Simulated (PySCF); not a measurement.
# NMR shielding calculation of C₅H₈N₂Si

The run: NMR shielding calculation of C₅H₈N₂Si. Method and program: GIAO PBE0/pcSseg-0 NMR shielding, non-relativistic, IEF-PCM cyclohexane (PySCF 2.14.0).

The geometry comes from this level: GFN2-xTB. It belongs to a series of runs on one base structure; here: solvent cyclohexane; PBE0/pcSseg-0. Figures and captions count atoms from 1; the log counts them from 0 in places.

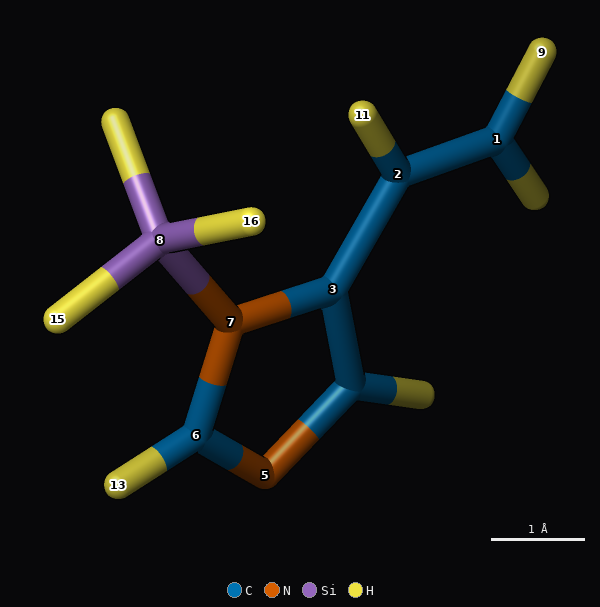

Figure 1. The input geometry (stick view, seen at a tilt; atoms are numbered from 1 in the order of the input).

Input
```
{"job": {"kind": "nmr", "xc": "PBE0", "basis": "pcSseg-0", "solvent": "cyclohexane", "pop": false}, "charge": 0, "multiplicity": 1}
C     -2.495135     0.445789     0.972812
C     -1.228368     0.619976     0.608459
C     -0.402819    -0.392593     0.006988
C     -0.664752    -1.701196    -0.323090
N      0.434290    -2.276095    -0.876409
C      1.341732    -1.347884    -0.885316
N      0.912546    -0.164814    -0.362941
Si     1.857375     1.301862    -0.201796
H     -3.065824     1.240604     1.420327
H     -2.999960    -0.494782     0.837131
H     -0.750827     1.580708     0.758810
H     -1.568739    -2.262421    -0.197358
H      2.336793    -1.476060    -1.261120
H      1.930677     1.630868     1.221319
H      3.162129     0.954965    -0.753368
H      1.193283     2.350018    -0.975860
```

The first line tells a small driver script what to run in PySCF; the rest is the geometry in Å.

Launch command:
```bash
OMP_NUM_THREADS=1 python <driver script> task.json out
```

What the program printed
```
coarse grid: 14144 points
cycle   1  E = -592.7589953459  dE =  1.367e+00  |g| = 3.524e-01  |ddm| = 4.396e+00
cycle   2  E = -592.7299275261  dE =  2.907e-02  |g| = 5.206e-01  |ddm| = 1.183e+00
cycle   3  E = -592.7933535122  dE = -6.343e-02  |g| = 8.616e-02  |ddm| = 6.816e-01
cycle   4  E = -592.7948209678  dE = -1.467e-03  |g| = 3.184e-02  |ddm| = 1.172e-01
cycle   5  E = -592.7950249151  dE = -2.039e-04  |g| = 1.179e-02  |ddm| = 4.244e-02
cycle   6  E = -592.7950584677  dE = -3.355e-05  |g| = 1.283e-03  |ddm| = 1.292e-02
cycle   7  E = -592.7950588213  dE = -3.537e-07  |g| = 6.001e-04  |ddm| = 1.964e-03
final grid: 132928 points
cycle   8  E = -592.8026886136  dE = -2.239e-05  |g| = 4.272e-03  |ddm| = 2.413e-02
cycle   9  E = -592.8026897725  dE = -1.159e-06  |g| = 3.822e-03  |ddm| = 9.066e-03
cycle  10  E = -592.8026932166  dE = -3.444e-06  |g| = 5.958e-04  |ddm| = 4.302e-03
cycle  11  E = -592.8026932956  dE = -7.902e-08  |g| = 1.063e-04  |ddm| = 6.971e-04
cycle  12  E = -592.8026932977  dE = -2.052e-09  |g| = 5.938e-05  |ddm| = 1.656e-04
cycle  13  E = -592.8026932984  dE = -7.847e-10  |g| = 1.130e-05  |ddm| = 6.355e-05
```

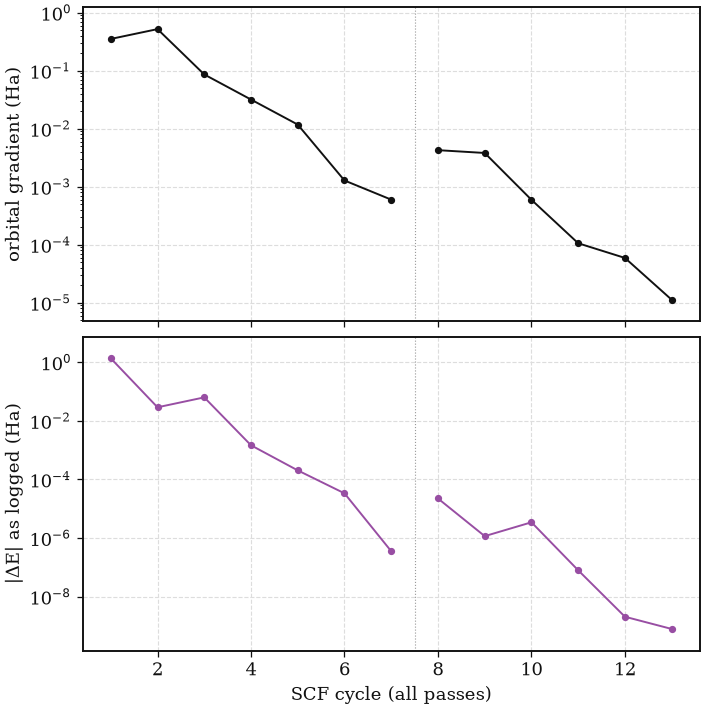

Figure 2. Convergence of the self-consistent field: orbital gradient and size of the energy change against the SCF cycle. The dotted line marks the change from a coarse to the final integration grid. The first 7 cycles use a coarse grid, the final grid takes over at cycle 8, and the field converges after 13 cycles in all.

```
converged SCF energy = -592.8026932984

GIAO shielding tensors (ppm)
atom      isotropic    diamagn.    paramagn.     s11        s22        s33       span
  0 C       70.275     254.807    -184.532    -41.595     74.628    177.793    219.388
  1 C       60.445     257.393    -196.948    -60.777     71.703    170.409    231.186
  2 C       49.604     262.451    -212.846    -24.926     45.325    128.414    153.340
  3 C       54.519     254.191    -199.672    -19.709     46.195    137.072    156.781
  4 N      -50.557     344.781    -395.338   -299.302   -104.931    252.562    551.865
  5 C       42.840     254.228    -211.387    -33.338     60.008    101.851    135.189
  6 N      107.111     339.476    -232.366      4.630    117.066    199.635    195.005
  7 Si     436.913     879.427    -442.514    392.753    405.217    512.768    120.015
  8 H       27.443      28.411      -0.968     25.028     26.470     30.830      5.803
  9 H       26.810      30.629      -3.819     24.631     24.971     30.827      6.195
 10 H       26.362      31.304      -4.943     22.747     24.774     31.563      8.816
 11 H       25.434      31.379      -5.946     22.400     26.524     27.377      4.978
 12 H       26.169      31.243      -5.074     22.506     26.601     29.400      6.893
 13 H       27.888      29.621      -1.732     23.685     26.422     33.559      9.874
 14 H       27.937      30.222      -2.285     23.349     27.433     33.029      9.680
 15 H       27.881      29.620      -1.739     23.682     26.419     33.541      9.859
```

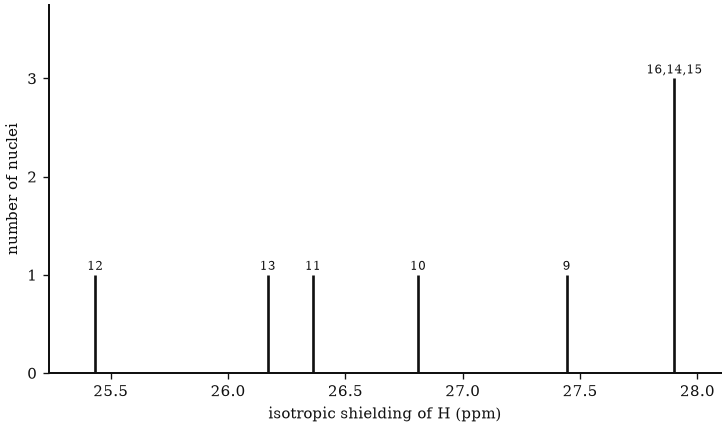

Figure 3. Isotropic shieldings of the hydrogen nuclei in this fixed geometry, labelled by atom number; shielding grows to the right, so chemical shift grows to the left. The least shielded is H12 (25.4 ppm), the most shielded H15 (27.9 ppm).

Key numbers

| quantity | value |
| --- | --- |
| outcome | converged |
| total energy | −592.802693 hartree |
| HOMO | −6.35 eV |
| LUMO | −0.81 eV |
| dipole moment | 4.41 D |
| isotropic shielding, C | 42.8 to 70.3 ppm |
| isotropic shielding, N | −50.6 to 107.1 ppm |
| isotropic shielding, Si | 436.9 ppm |
| isotropic shielding, H | 25.4 to 27.9 ppm |
| hardware | 1 CPU thread, shared host |
| wall time | 8.5 s |
| peak memory | 0.62 GiB |

Notes

Settings chosen away from the usual ones: solvent cyclohexane; PBE0/pcSseg-0.

Hardware used: one thread of Intel Xeon Platinum 8488C. The machine was shared with other jobs.
